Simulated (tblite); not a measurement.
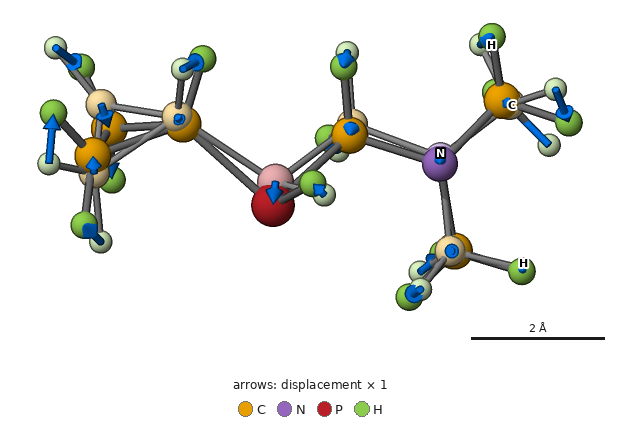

A relaxation of C₆H₁₄NP. The starting structure is drawn faded, the final one solid; blue arrows show the displacements, at their true length. The two geometries are superimposed by the best rigid fit.

Style: ball-and-stick. Shown at a tilt.

These are results of tblite, GFN2-xTB geometry optimisation, gas phase, not measurements. 

**Which element moves most?**

Hydrogen: up to 1.17 Å, against 0.43 Å for carbon.

**What did the optimiser do to the structure, and how much energy did it gain?**

After 141 geometry steps the energy has fallen by 28.3 kcal/mol. The atom that moves furthest after the best rigid fit is an H atom (1.17 Å). By element the largest moves are H 1.17 Å, C 0.43 Å, P 0.38 Å, N 0.17 Å. Among the contacts that change: H–P 1.474 → 1.401 Å, C–H 1.137 → 1.089 Å, C–H 1.124 → 1.080 Å, C–N 1.412 → 1.449 Å. Bond angles that change, for instance: C–P–C 113.7° → 97.1°, C–P–H 105.7° → 94.1°, C–P–H 105.7° → 95.5°. Among other motions, torsion angles change about C–N by about 45°, C–N by about 25°. The run took 1.8 s on 1 thread of Intel(R) Xeon(R) Platinum 8259CL CPU @ 2.50GHz, with other jobs on the host.
